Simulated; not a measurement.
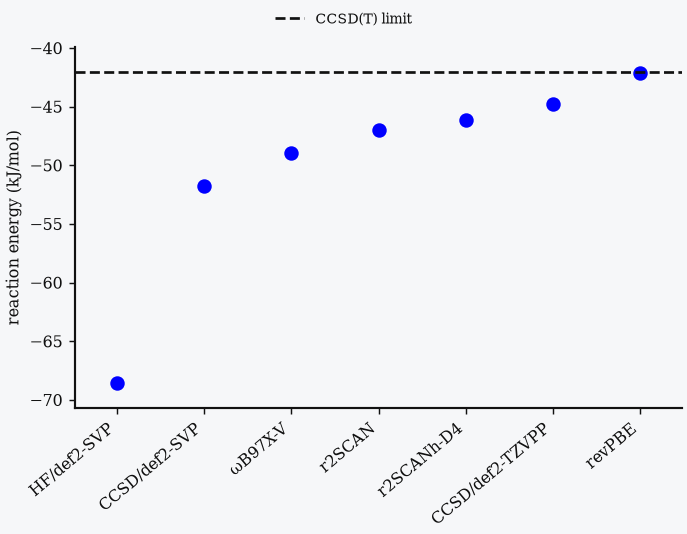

Electronic reaction energy of Ge₂H₄Cl₂ ([Cl][GeH2][GeH2][Cl]) + HCl (Cl) → GeH₂Cl₂ ([Cl][GeH2][Cl]) + GeH₃Cl ([Cl][GeH3]) (SMILES in brackets) at several levels (functionals in def2-TZVPP unless a basis is named), isolated molecules at PBE0-D4 triple-zeta geometries, minima by their frequencies, no zero-point or thermal terms. The line is frozen-core CCSD(T) at the basis limit (MP2 extrapolated from triple and quadruple zeta, plus CCSD(T) less MP2 in a smaller set). No dispersion term is added to r2SCAN and revPBE. The distance of HF/def2-SVP, CCSD/def2-SVP and CCSD/def2-TZVPP to the limit includes basis error.

### What range do the values span, the line included?

From −68.6 kJ/mol (HF/def2-SVP) to −42.1 kJ/mol (CCSD(T) limit).

### Give the values.

| level | kJ/mol | less CCSD(T) limit |
| --- | --- | --- |
| HF/def2-SVP | −68.6 | −26.5 |
| CCSD/def2-SVP | −51.8 | −9.7 |
| ωB97X-V | −49.0 | −6.9 |
| r2SCAN | −47.0 | −4.9 |
| r2SCANh-D4 | −46.2 | −4.1 |
| CCSD/def2-TZVPP | −44.8 | −2.7 |
| revPBE | −42.1 | 0.0 |
| CCSD(T) limit | −42.1 | 0.0 |

Caveats: no scalar relativity up to krypton; outer-core shells are correlated without core-valence functions, which makes the correlated values less sure; one conformer of each flexible molecule.
